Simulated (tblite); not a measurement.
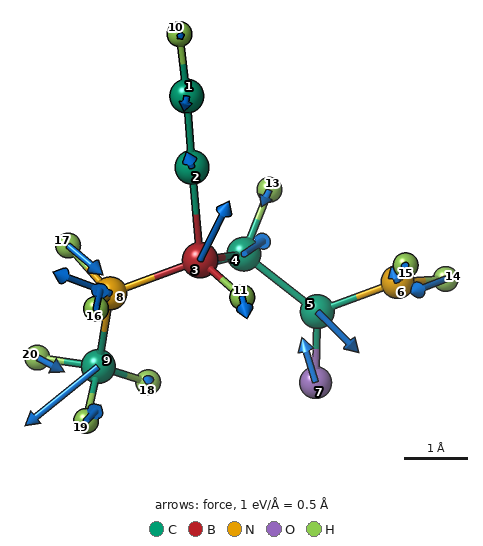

Starting geometry of C5H11BN2O with the computed forces as blue arrows. Style: ball-and-stick. Shown at a tilt.

All numbers below come from GFN2-xTB geometry optimisation, gas phase in tblite 0.8.0. 

What follows when this structure is relaxed?

It isn't relaxed: the largest force vector, on a C atom, is 3.05 eV/Å. The final displacements have little in common with the starting forces (cosine between the two patterns 0.23). An H atom moves most after the best rigid fit: 2.51 Å. Largest moves by element: H 2.51 Å, O 1.07 Å, C 1.06 Å, N 0.93 Å, B 0.20 Å. Among the contacts that change: B–N 1.530 → 1.627 Å, B–C 1.576 → 1.665 Å, C–N 1.437 → 1.350 Å, H–N 1.074 → 1.017 Å. Bond angles that change, for instance: C–B–N 114.4° → 103.3°, N–C–H 117.0° → 109.1°, B–N–H 110.6° → 103.3°. Groups turn about B–N by about 120°, C–N by about 60°, C–N by about 50°. The energy falls by 45.2 kcal/mol in 237 geometry steps. Cost: 1.8 s on 1 thread of Arm Neoverse V1 (shared host).
